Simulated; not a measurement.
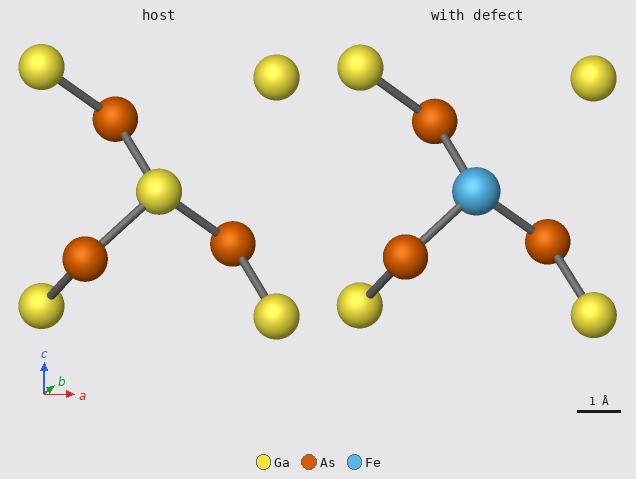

Left: perfect GaAs. Right: the same region with one point defect, after relaxing the atoms in a supercell of 128 sites. The picture is a ball-and-stick view of the atoms within 4.6 Å of one point, in a slice 3.4 Å thick across the line of sight, seen slightly off an axis.

Level of theory: DFT, PBEsol, PAW, plane waves. Settings: plane-wave cutoff 420 eV; k-point mesh 1 × 1 × 1; mesh shifted by (0.25, 0.25, 0.25); collinear spin. Fermi-Dirac smearing of 0.01 eV. A uniform background neutralises the charged cell. The axes drawn are those of the host's conventional cell.

**Which defect is it?**

A gallium atom is replaced by iron.

The charge state of the cell is −1.

**How does the lattice respond?**

In the host the Ga atom has 4 As at 2.45 Å; the Fe atom ends with 4 As at 2.36 to 2.37 Å. Of the host's atoms, an arsenic atom moves furthest from its site, by 0.10 Å. The cell's net moment is 4.00 μB.

Limits of the set-up: the cell is charged, on a uniform background, and energies carry no finite-size correction.

The PBEsol relaxation behind this (128 atoms in its input) needed 27 s (wall time) on one NVIDIA GB200 GPU, with 8 threads of Arm Neoverse V2. The machine was shared with other jobs. The program was a development build.
